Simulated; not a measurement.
## Energy and gradient calculation of C₂H₂N₂Sn

System: C₂H₂N₂Sn, SMILES N#[C][SnH2][C]#N.
Method: HF/3-21G, RHF.

The geometry comes from this level: PBE0-D4/def2-TZVP. Figures and captions count atoms from 1; the log counts them from 0 in places.

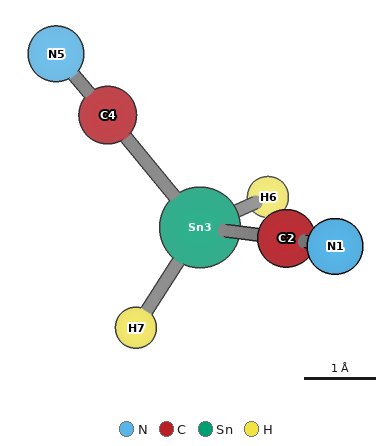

The structure (ball-and-stick view, seen at a tilt; atoms are numbered from 1 in the order of the input). Sticks mark near contacts.

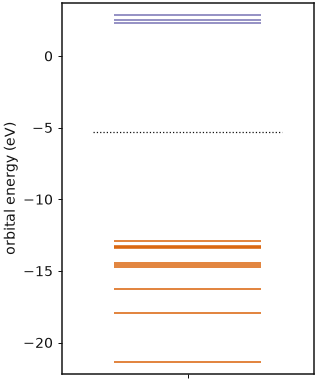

Orbital energies near the frontier; the dotted line parts filled from empty levels, and levels within 0.02 eV of each other stand side by side. Highest filled −12.90 eV, lowest empty 2.32 eV, 15.22 eV apart.

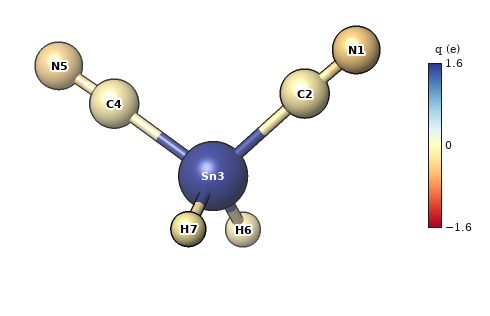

Mulliken charges, as the colour of each atom (ball-and-stick view, seen at a tilt; atoms are numbered from 1 in the order of the input). By element: N −0.40, C −0.17, Sn +1.54 and H −0.20 e.

These pictures come from the run below.

## Input file
```yaml
crystal:
  periodic: [false, false, false]
  atoms:
    - {symbol: N, position_ang: [1.155100, 2.513500, -0.842700]}
    - {symbol: C, position_ang: [0.595900, 1.521500, -0.671100]}
    - {symbol: Sn, position_ang: [-0.453200, -0.278100, -0.416200]}
    - {symbol: C, position_ang: [0.257200, -1.054400, 1.399500]}
    - {symbol: "N", position_ang: [0.623600, -1.509700, 2.391800]}
    - {symbol: H, position_ang: [-2.095200, 0.073600, -0.246800]}
    - {symbol: H, position_ang: [-0.022200, -1.334400, -1.660100]}
basis:
  gaussian:
    orbitals: 3-21G-spherical.json
hamiltonian:
  xc: hf
accuracy: high
output: {forces: true, orbitals: {seedname: orbitals}}
```

Command:
```bash
dft run job.yaml --threads 1 --pin off --max-ram 2610MiB --events-out events.jsonl --progress --plain --runs-dir runs
```

## Output
```
Functional definition: HF
  name "HF"
  exchange = exact_x
  correlation = 0
1565 factors; integrals over basis functions are off by at most 7.4e-9 eV
mean field evaluation 1: about -168190.0466 eV, gradient 3.6e1 eV
mean field evaluation 2: about -168190.4908 eV, gradient 3.7e1 eV
mean field evaluation 4: about -168194.2116 eV, gradient 3.2e0 eV
mean field evaluation 8: about -168194.2723 eV, gradient 2.5e-1 eV
mean field evaluation 16: about -168194.2727 eV, gradient 1.7e-8 eV
mean field -168194.27265607 eV, -6181.0255139377 hartree, gradient 5.9e-8 eV, S^2 0.000000; 0 other end points of the search recorded, 0 dependent functions left out
the calculation of the forces begins
reference -168194.27265607 eV, -6181.0255139377 hartree; 39, 39 occupied and 32, 32 virtual orbitals, 1565 factors
Total energy: -168194.27265607 eV, -6181.0255139377 hartree
Atom 0 at     1.155100     2.513500    -0.842700 Å, force    -0.532334    -0.987734     0.211827 eV/Å
Atom 1 at     0.595900     1.521500    -0.671100 Å, force     0.637032     1.237641    -0.309909 eV/Å
Atom 2 at    -0.453200    -0.278100    -0.416200 Å, force     0.287572     0.167899     0.253769 eV/Å
Atom 3 at     0.257200    -1.054400     1.399500 Å, force     0.379617    -0.651818     1.210374 eV/Å
Atom 4 at     0.623600    -1.509700     2.391800 Å, force    -0.331218     0.489379    -0.976468 eV/Å
Atom 5 at    -2.095200     0.073600    -0.246800 Å, force    -0.508956     0.068136     0.001601 eV/Å
Atom 6 at    -0.022200    -1.334400    -1.660100 Å, force     0.068288    -0.323502    -0.391194 eV/Å
Dipole moment:    -0.651564    -0.378516    -0.577825 e Å
```

## Summary

| quantity | value |
| --- | --- |
| outcome | converged |
| total energy | −6181.025514 hartree |
| basis functions | 71 |
| largest force | 1.426 eV/Å |
| SCF solution under orbital rotations | stable |
| HOMO | −12.90 eV |
| LUMO | 2.32 eV |
| dipole moment | 4.56 D |
| hardware | 1 thread of Arm Neoverse V1, 24 GiB of memory available, shared host |
| wall time | 3.9 s |
| peak memory | 0.2 GiB |
